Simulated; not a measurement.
# CrGe2As4 monolayer in a perpendicular field, part 2 of 3

Aim: how the CrGe2As4 monolayer screens a field along its normal, and what the field does to its bands. A positive field points along +c.

Plane-wave DFT, PBE-D3(BJ), built-in PAW.

So far. Step 2 (Relaxing the slab): The lattice constant a goes from 3.730 to 3.670 Å.

### 3. Atoms held, field 0

A sawtooth potential applies the field, turning back in the middle of the vacuum. With the dipole correction the typed value is the field outside the slab. The induced dipole is small, so the SCF threshold is tight.

The cell differs from the one that the last finished run ended in (c 48.178 → 27.959 Å).

Contents of input.yaml:

```yaml
crystal:
  lattice:
    - [3.6700855904, 0.0, 0.0]
    - [-1.8350427952, 3.1783873553, 0.0]
    - [0.0, 0.0, 27.9587442024]
  atoms:
    - { symbol: As, position: [0.0, 0.0, 0.32190287], spin: -0.01 }
    - { symbol: Ge, position: [0.3333333333, 0.6666666667, 0.3641099973], spin: 0.01 }
    - { symbol: As, position: [0.3333333333, 0.6666666667, 0.451531141], spin: -0.11 }
    - { symbol: Cr, position: [0.0, 0.0, 0.5], spin: 2.06 }
    - { symbol: As, position: [0.3333333333, 0.6666666667, 0.548468859], spin: -0.11 }
    - { symbol: Ge, position: [0.3333333333, 0.6666666667, 0.6358900027], spin: 0.01 }
    - { symbol: As, position: [0.0, 0.0, 0.67809713], spin: -0.01 }
magnetization:
  spin_polarized: true
kpoints:
  mp_grid: { grid: [12, 12, 1] }
  band_path:
    path: [[0, 0, 0], [0.5, 0, 0], [0.33333333, 0.33333333, 0], [0, 0, 0]]
    npoints: 16
hamiltonian:
  xc: pbe
  dispersion: d3bj
scf:
  occupations: { method: fermi_dirac, width: 0.02585 }
  convergence: { dr2_threshold: 1.0e-10 }
efield:
  axis: 3
  dipole_correction: true
  ramp_position: 0.97
  ramp_width: 0.06
  amplitude: 0
output:
  dos: { projected: true, e_range: [-6, 5] }
  write_potential: true
  write_density: true
  volumetric_format: npy
  elf: true
```

The run is started by

```console
$ dft run input.yaml --threads 4 --pin off --max-ram 6144MiB --backend cpu --events-out ev --progress --plain --runs-dir out
```

Numbers of over 12 decimals in the logs are rounded to 6 here.

Output:

```text
[...]
Crystal: 7 atoms, lattice volume = 326.137 Å³
Basis set: ecut = 420 eV, 6357 PW (Γ)
Bands: 63, of which v1, the nominal top of the filled ones, is band 51 counted from 1 (50 counted from 0)
Symmetry: 6 space group operations
k-points: 19 of 144 (time reversal used)
[...]
Starting moments: Σ|m| = 2.32 μB on 7 of 7 sites
[...]
SCF iter   1: F=—  HF=-31390.533760 eV  |F-HF|=—  |Δ(HF+E_count)|=         —  Δρ=3.86e-2 (↑3.86e-2 ↓1.25e-2)  dr2=5.73e0  dr2_m=1.22e0  M=0.410 μB ∫|m|=0.897 μB  β_m=0.39  ethr=3.10e-3  p=0.000 e·Å  D=2.68e-13 V/Å  ΔV_dip=-0.00 eV  dr2_dipole=1.13e-7  V_vac-E_F(+/−)=5.18/5.18 eV  ⟨swp⟩=7.9  Hψ=9524  notcnv=0  defer=2
[...]
efield: sawtooth ramp at fractional position 0.9700 (set: `efield.ramp_position`, or a place that a band, a saddle search or an elastic batch's reference lends), width 0.0600; the density the first Hamiltonian is built on has a dipole p = 0.000 e·Å; the dipole correction subtracts the counter field D = 2.68e-13 V/Å, which shifts the + side's vacuum level by -0.00 eV against the − side's; the planar-averaged density in the ramp window peaks in size at 1.8e-6 e/Å³
[...]
SCF iter   2: F=—  HF=-31392.077399 eV  |F-HF|=—  |Δ(HF+E_count)|=    1.54e0  Δρ=2.06e-2 (↑2.06e-2 ↓9.21e-3)  dr2=1.47e0  dr2_m=4.34e-1  M=0.445 μB ∫|m|=0.881 μB  β_m=0.48  ethr=3.10e-3  p=0.000 e·Å  D=9.54e-5 V/Å  ΔV_dip=-0.00 eV  dr2_dipole=1.07e-5  V_vac-E_F(+/−)=4.82/4.82 eV  ⟨swp⟩=2.6  Hψ=5038  notcnv=0  defer=163
density mixer auto → msr1: a metal under ldos (density of states about μ 0.75 of a free-electron gas's, 74 screened modes)
SCF iter   3: F=—  HF=-31394.149953 eV  |F-HF|=—  |Δ(HF+E_count)|=    2.07e0  Δρ=3.53e-3 (↑3.53e-3 ↓3.36e-3)  dr2=1.26e-1  dr2_m=1.55e-2  M=0.494 μB ∫|m|=0.855 μB  β_m=0.58  ethr=1.44e-3  p=0.000 e·Å  D=3.23e-5 V/Å  ΔV_dip=-0.00 eV  dr2_dipole=1.04e-6  V_vac-E_F(+/−)=4.99/4.99 eV  ⟨swp⟩=2.6  Hψ=4031  notcnv=0  defer=163
[...]
SCF iter  20: F=-31394.501762 eV  HF=-31394.501762 eV  |F-HF|=7.28e-12  |Δ(HF+E_count)|=  6.91e-11  Δρ=1.80e-8 (↑1.72e-8 ↓1.80e-8)  dr2=3.92e-12  dr2_m=5.96e-13  M=1.964 μB ∫|m|=2.774 μB  ethr=1.00e-12  p=-0.000 e·Å  D=-2.72e-8 V/Å  ΔV_dip=0.00 eV  dr2_dipole=4.10e-15  V_vac-E_F(+/−)=4.78/4.78 eV  ⟨swp⟩=10.5  Hψ=7534  notcnv=0
[...]
SCF 1 converged in 20 iterations: F = -31394.501762 eV  dr2 = 3.92e-12
[...]
NSCF: frozen V_eff on 49 k-points
efield: sawtooth ramp at fractional position 0.9700 (kept from the solve that this one continues, or follows in the run), width 0.0600; the density the first Hamiltonian is built on has a dipole p = -0.000 e·Å; the dipole correction subtracts the counter field D = -2.72e-8 V/Å, which shifts the + side's vacuum level by +0.00 eV against the − side's; the planar-averaged density in the ramp window peaks in size at 1.9e-6 e/Å³
SCF converged after 20 iterations
Magnetization: 1.9635 μB (51.9818 up, 50.0182 down)
Absolute magnetization: 2.7661 μB (∫|ρ↑−ρ↓|, with the PAW one-centre terms)
[...]
Per-site moments (μB) at R_I (Å): [(-0.00633817, 1.000462), (0.00950054, 1.000462), (-0.114507, 1.008226), (2.072847, 1.037519), (-0.114507, 1.008226), (0.00950054, 1.000462), (-0.00633817, 1.000462)]
Free energy (F): -31394.501762 eV
[...]
Internal energy: -31394.500365 eV  (E = F + TS)
E sigma→0 (E₀):  -31394.501064 eV
Entropy (-TS):   -0.001397 eV (-0.200 meV/atom)
Fermi energy:    1.837943 eV
Dipole field:    D = 0.000000 V/Å  (p = 0.000000 e·Å, saw-weighted, corrected)
Work function:   Φ+ = 4.7810 eV   Φ− = 4.7810 eV
Levels:          The Fermi level and band energies are counted from a zero that moves with the ramp; work functions are not
[...]
--- Band table (eV; the first three rows and the last of 38) ---
  k-point 0 ↑: bands = [... 47 lower, 1.4616, 1.4616, 1.4770, 1.4770, 3.5423, 3.8039, 4.1008, 4.1008, ... 8 higher]
  k-point 1 ↑: bands = [... 47 lower, 0.9471, 1.1166, 1.2636, 1.2866, 3.5647, 3.8675, 3.9564, 4.1255, ... 8 higher]
  k-point 2 ↑: bands = [... 47 lower, 0.7977, 0.8227, 0.8691, 1.0753, 2.8310, 3.2599, 3.5381, 4.1367, ... 8 higher]
  k-point 18 ↓: bands = [... 47 lower, -0.5441, 0.0773, 0.7201, 2.6031, 2.8842, 3.3068, 3.3956, 3.5986, ... 8 higher]
```

Elapsed: 47 s, on 4 threads of Intel Xeon Platinum 8375C at 2.90GHz (Ice Lake), shared host; peak memory 1.5 GiB; 3 min of CPU time.

Numbers from this step:

| Item | Value |
| --- | --- |
| energy at zero smearing | -31394.5011 eV |
| total moment | 1.964 μB |
| site moments | -0.006338, 0.009501, -0.1145, 2.073, -0.1145, 0.009501, -0.006338 μB |
| work function, upper face | 4.781 eV |
| dipole along the normal | 7.26e-8 e·Å |

Running mean over a fixed 2.8 Å (it still follows the layers) of the planar mean; the ramp of the sawtooth is left out. Table of electron's electrostatic potential energy less the Fermi level by z:

| z (Å) | electron's electrostatic potential energy less the Fermi level (eV) |
| --- | --- |
| 4 | 4.78 |
| 6 | 4.72 |
| 8 | 1.17 |
| 10 | -4.18 |
| 12 | -1.32 |
| 14 | -5.09 |
| 16 | -1.29 |
| 18 | -4.24 |
| 20 | 1.31 |
| 22 | 4.73 |
| 24 | 4.78 |

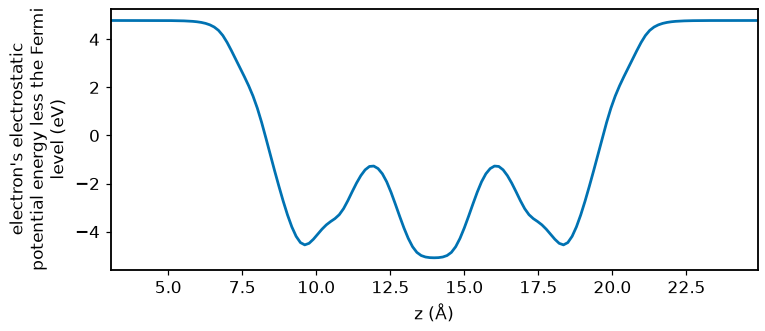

Electron's electrostatic potential energy less the Fermi level against z.

The density of states has structure finer than the step of the table below, so its rows give means over 0.5 eV, whole bins alone (the curve runs from -6 to 1.99 eV). Peaks (eV: height): total -2.58: 8.69, -2.53: 9.26, -2.42: 8.62, -1.78: 9.69, -1.48: 10.4, -1.18: 9.43, 1.69: 8.70; up -5.75: 4.62, -2.58: 5.75, -2.53: 6.00, -1.86: 5.32, -1.67: 5.20, -1.62: 4.62, -1.48: 8.28; down -3.82: 4.63, -3.77: 4.02, -2.42: 5.01, -2.17: 4.30, -1.78: 5.56, -1.18: 7.39, 1.69: 7.57.

The density of states by energy, zero at the Fermi level; means over each step; values in states/eV a cell:

| energy (eV) | total | up | down |
| --- | --- | --- | --- |
| -5.5 | 0.139 | 0.139 | 0 |
| -5.0 | 1.18 | 0.755 | 0.429 |
| -4.5 | 4.07 | 2.00 | 2.07 |
| -4.0 | 3.50 | 1.73 | 1.77 |
| -3.5 | 2.87 | 1.42 | 1.45 |
| -3.0 | 3.78 | 2.07 | 1.70 |
| -2.5 | 6.98 | 3.82 | 3.16 |
| -2.0 | 6.44 | 3.71 | 2.73 |
| -1.5 | 7.54 | 4.61 | 2.94 |
| -1.0 | 5.02 | 1.99 | 3.03 |
| -0.5 | 1.86 | 1.21 | 0.655 |
| 0.0 | 1.54 | 1.23 | 0.310 |
| 0.5 | 2.19 | 0.795 | 1.39 |
| 1.0 | 3.28 | 2.07 | 1.21 |
| 1.5 | 4.26 | 1.54 | 2.71 |

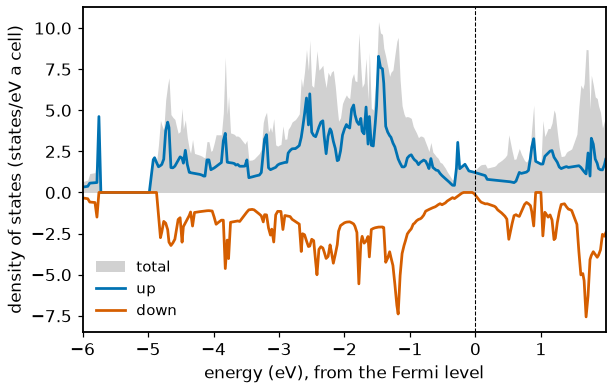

Density of states against energy. Down spins are drawn negative.

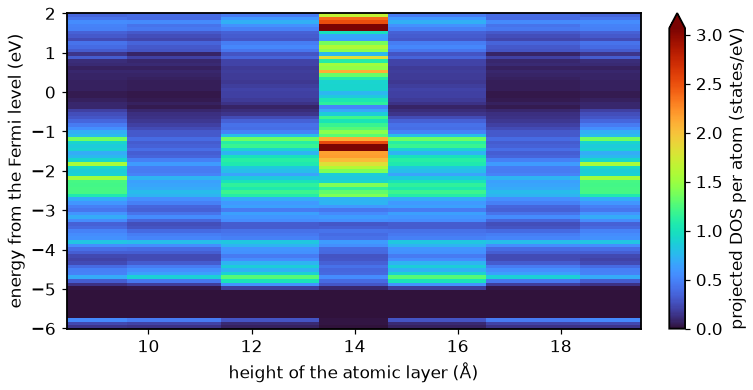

Projected DOS per atom over height of the atomic layer and energy from the Fermi level. Layers: As Ge As Cr As Ge As from below.

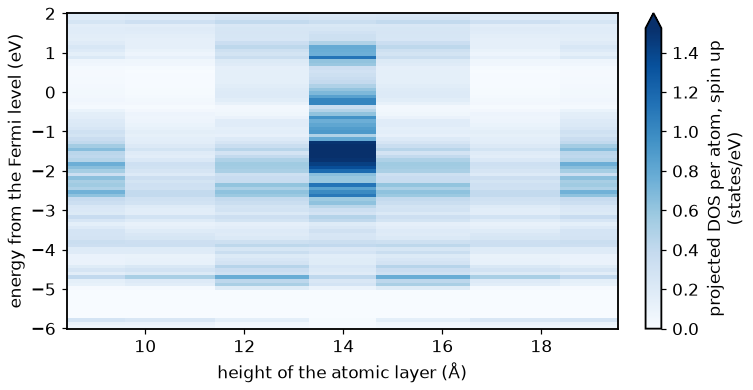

Projected DOS per atom, spin up over height of the atomic layer and energy from the Fermi level. Layers: As Ge As Cr As Ge As from below.

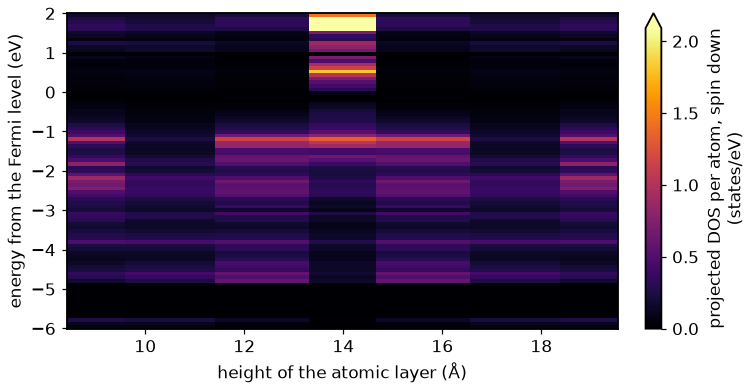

Projected DOS per atom, spin down over height of the atomic layer and energy from the Fermi level. Layers: As Ge As Cr As Ge As from below.

Deep bands are left out, so band numbers here count from the lowest band kept and differ from the log's. Electronic bands along the path, in eV, zero at the Fermi level; # counts the bands kept:

| point | up #12 | up #13 | up #14 | up #15 | down #9 | down #11 | down #12 | down #13 |
| --- | --- | --- | --- | --- | --- | --- | --- | --- |
| Γ | -0.36 | -0.36 | 1.70 | 1.97 | -0.34 | -0.19 | -0.19 | 0.79 |
| M | -1.59 | -1.51 | -0.66 | -0.04 | -2.18 | -1.39 | -1.04 | -0.03 |
| K | -1.18 | -1.11 | -1.11 | -0.30 | -2.65 | -1.76 | -1.12 | 0.77 |
| Γ | -0.36 | -0.36 | 1.70 | 1.97 | -0.34 | -0.19 | -0.19 | 0.79 |

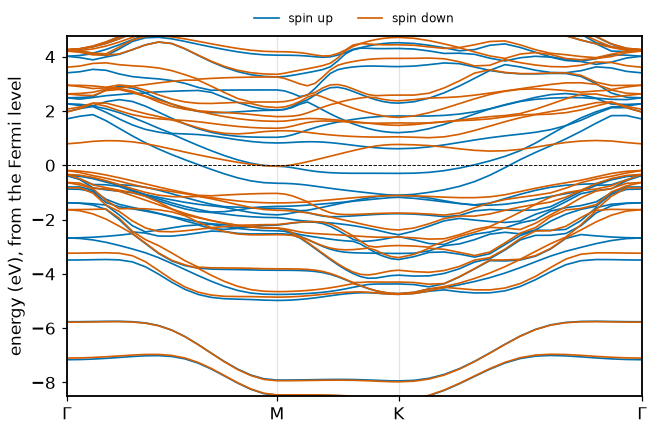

Electronic bands along the path; the two colours are the two spins.

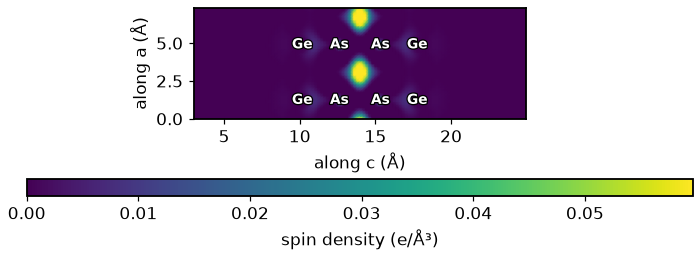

Spin density in the ca plane at fractional y = 0.667, with atoms of Ge and As within 0.2 Å of it. The far vacuum is left out of the map.

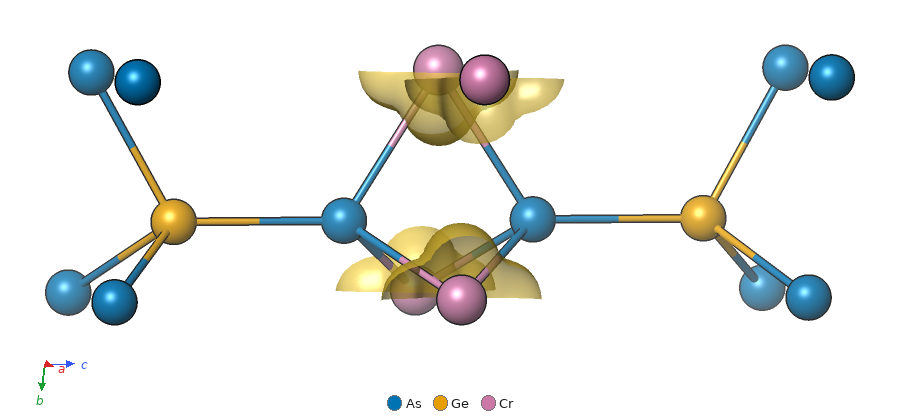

Surface of spin density = 0.099 e/Å³, which holds about 70 % of the integral of its size. Bonds to atoms that aren't drawn are left out.

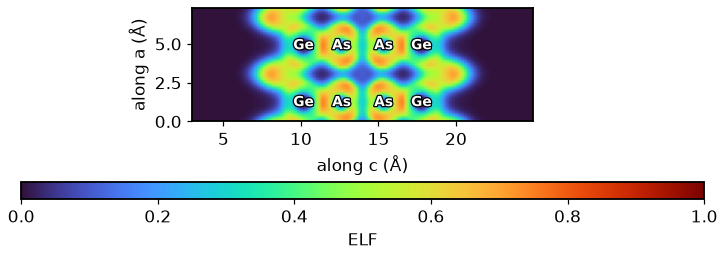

ELF in the ca plane at fractional y = 0.667, with atoms of Ge and As within 0.2 Å of it. It is the smooth field of the valence electrons, not physical close to the nuclei. The far vacuum is left out of the map.

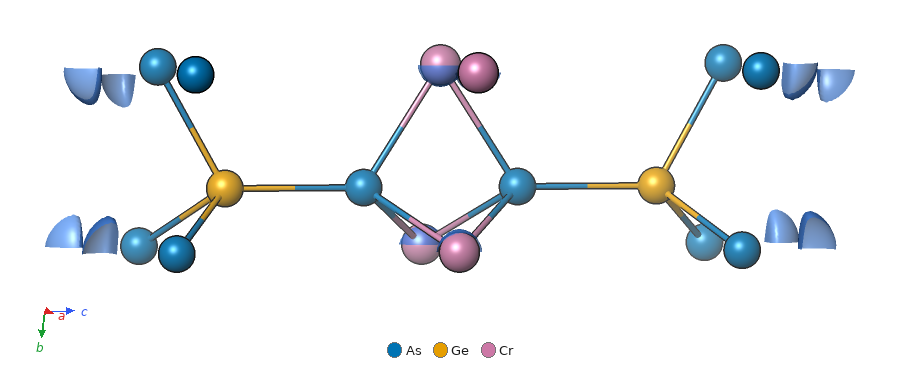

Surface of ELF = 0.85. Bonds to atoms that aren't drawn are left out.

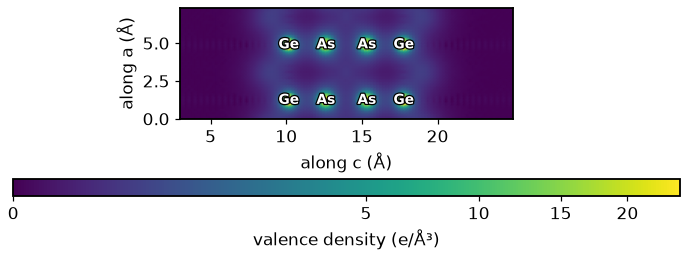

Valence density in the ca plane at fractional y = 0.667, with atoms of Ge and As within 0.2 Å of it. It is the smooth field of the valence electrons, not physical close to the nuclei. The colour scale is stretched toward low values. The far vacuum is left out of the map.

The work function of the upper face is 4.78 eV.

### 4. Atoms held, field 0.1 V/Å

Changes to input.yaml since step 3:

```diff
@@ -31,5 +31,4 @@
   ramp_width: 0.06
-  amplitude: 0
+  amplitude: 0.1
 output:
-  dos: { projected: true, e_range: [-6, 5] }
   write_potential: true
@@ -37,2 +36 @@
   volumetric_format: npy
-  elf: true
```

Output:

```text
[...]
Crystal: 7 atoms, lattice volume = 326.137 Å³
Basis set: ecut = 420 eV, 6357 PW (Γ)
Bands: 63, of which v1, the nominal top of the filled ones, is band 51 counted from 1 (50 counted from 0)
Symmetry: 6 space group operations
k-points: 19 of 144 (time reversal used)
[...]
Starting moments: Σ|m| = 2.32 μB on 7 of 7 sites
[...]
k-point 0 ↑: bands = [... 47 lower, 1.4511, 1.4511, 1.4866, 1.4866, 3.5395, 3.8052, 4.1002, 4.1002, ... 8 higher]
  k-point 1 ↑: bands = [... 47 lower, 0.9460, 1.1168, 1.2551, 1.2943, 3.5638, 3.8669, 3.9559, 4.1237, ... 8 higher]
  k-point 2 ↑: bands = [... 47 lower, 0.7970, 0.8177, 0.8733, 1.0752, 2.8303, 3.2594, 3.5376, 4.1356, ... 8 higher]
  k-point 18 ↓: bands = [... 47 lower, -0.5446, 0.0767, 0.7201, 2.6026, 2.8836, 3.3063, 3.3952, 3.5979, ... 8 higher]
[key lines of the parts left out:]
SCF converged after 20 iterations
Magnetization: 1.9635 μB (51.9818 up, 50.0182 down)
Free energy (F): -31394.505690 eV
Fermi energy:    1.837463 eV
Dipole field:    D = 0.043585 V/Å  (p = 0.078555 e·Å, saw-weighted, corrected)
```

The job ended after 45 s (4 threads; peak memory 1.5 GiB; 2.9 min of CPU time).

The dipole is 0.0786 e·Å.

[end of part 2 of 3]

[Logs are printed without paths, hosts, clocks, repeated set-up lines and the standing remarks that a program may print on its own settings, such as how far it seeks lower states.]

[Hosts, paths, dates, database ids (printed as entryN), source tags and the programs' standing remarks are cut or masked in the printed files.]

[Maps of the electrostatic potential energy from the program leave out the sawtooth potential of an applied field or a dipole correction, so their vacuum need not be flat; planar profiles and work functions include it.]
